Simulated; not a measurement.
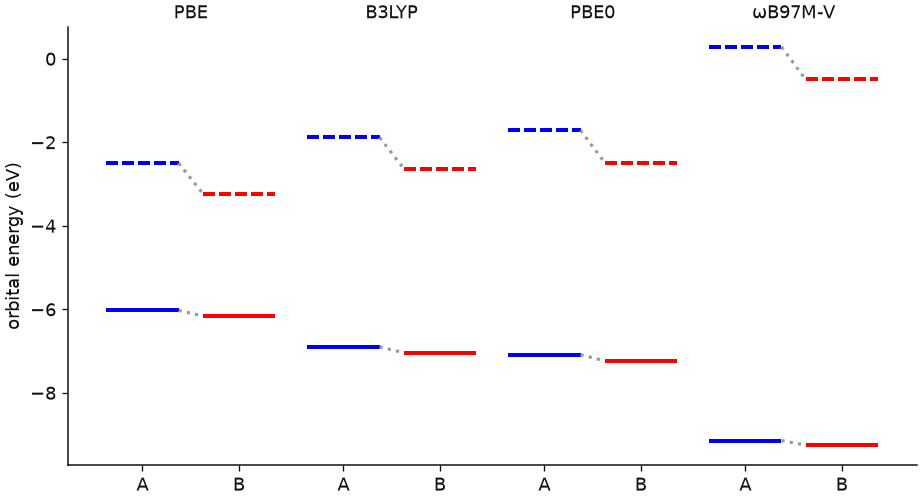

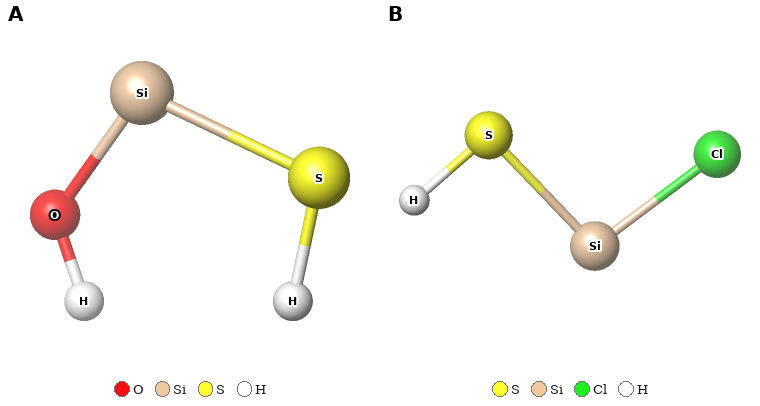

One change: A, SiH₂SO (SMILES O[Si]S), becomes B, SiHSCl (SMILES S[Si]Cl). OH on Si is replaced by Cl. HOMO (solid) and LUMO (dashed) computed in def2-TZVPP at PBE0-D4/def2-TZVP geometries, both minima by their frequencies, gas phase. Empty levels above zero depend strongly on the basis.

> What does the change do to HOMO and LUMO?

PBE: the HOMO falls by 0.13 eV, the LUMO falls by 0.73 eV, and the separation goes from 3.53 to 2.93 eV. B3LYP: the HOMO falls by 0.14 eV, the LUMO falls by 0.74 eV, and the separation goes from 5.02 to 4.41 eV. PBE0: the HOMO falls by 0.15 eV, the LUMO falls by 0.77 eV, and the separation goes from 5.37 to 4.75 eV. ωB97M-V: the HOMO falls by 0.11 eV, the LUMO falls by 0.78 eV, and the separation goes from 9.43 to 8.76 eV.

> Do the functionals agree on the effect?

They agree on the direction for both levels; the HOMO shift lies between −0.15 and −0.11 eV and the LUMO shift between −0.78 and −0.73 eV, while the separations themselves differ by up to 5.9 eV between functionals.
